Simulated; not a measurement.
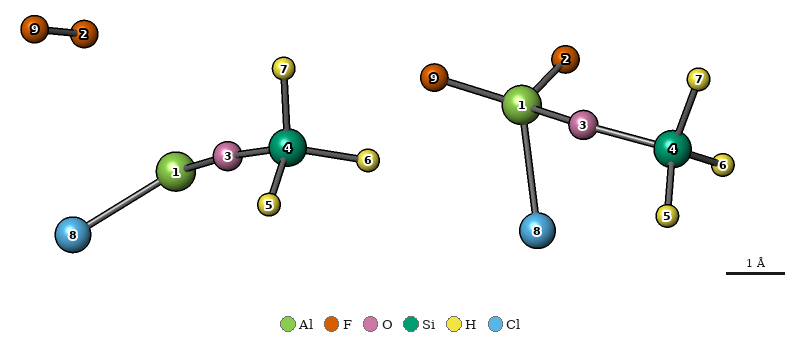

Two geometries of AlSiH3OClF2 (multiplicity 2), drawn at one scale. One is the start of a relaxation, the other its converged end. Style: ball-and-stick. Shown at a tilt.

Method: UKS PBE0-D4/def2-SVP. Settings: collinear spin; force threshold 0.03 eV/Å; at most 50 steps.

> Which geometry has the lower energy?

The right one is the relaxed one. The run was meant to prepare an end point of a later path (reaction) calculation, from a guessed geometry; whether the relaxed structure still is that end point isn't judged here. Over 30 geometry steps the energy falls by 175.3 kcal/mol. Largest force component: 3.9 eV/Å at the start, 0.016 eV/Å at the end. The largest moves after the best rigid fit, 1.64 Å, are those of Al1 and F2. By element the largest moves are Al 1.64 Å, F 1.63 Å, Cl 1.21 Å, O 1.14 Å, H 1.13 Å, Si 0.29 Å. Near-neighbour distances that change, for instance: Al1–F9 3.651 → 1.654 Å, F2–F9 1.292 → 2.847 Å, Al1–F2 2.887 → 1.656 Å, Al1–O3 1.695 → 1.799 Å. New bonds form, among them: Al1–F2 (2.89 → 1.66 Å), Al1–F9 (3.65 → 1.65 Å). Bonds break, among them: F2–F9 (1.29 → 2.85 Å). Among the angles between lasting bonds that change: O3–Al1–Cl8 118.8° → 75.9°, Al1–O3–Si4 172.1° → 146.6°, O3–Si4–H7 110.2° → 103.1°. Cost: 5.4 min on 4 threads of Intel(R) Xeon(R) Processor @ 2.50GHz (Skylake/Cascade Lake), with other jobs on the host, peak memory 0.4 GiB.

Limits of the set-up: the start holds two separate molecules, 2.9 Å apart at their closest, whose relative position is a soft coordinate.
